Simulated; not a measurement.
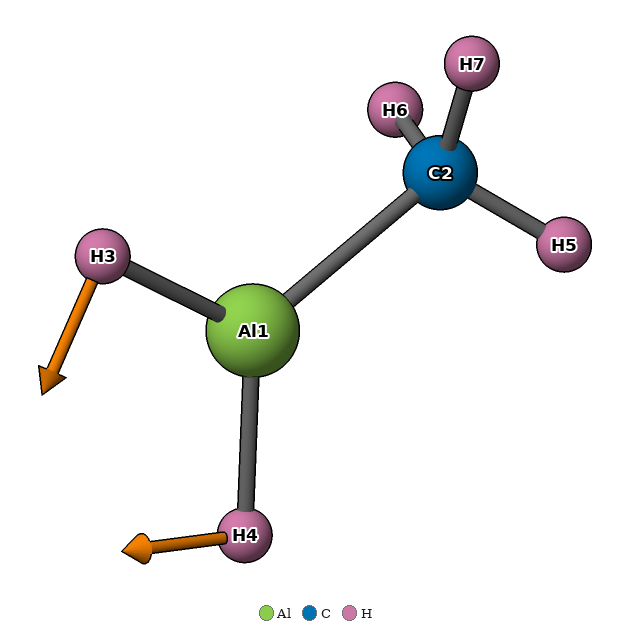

The arrows show one normal mode. Harmonic vibrations computed with RKS PBE0-D4/def2-TZVP at a stationary point of the same level.

**Describe the motion.**

Mostly H–Al–H bending.

**At what wavenumber does it lie?**

800 cm⁻¹; it is mode 7 of 15 counted from the lowest.

Time and hardware: the PBE0-D4/def2-TZVP vibrational analysis behind this (7 atoms in its input) needed 17 s of wall time on 2 threads of Intel Xeon 6975P-C. The host was shared, so the time is rough. The program was a development build.
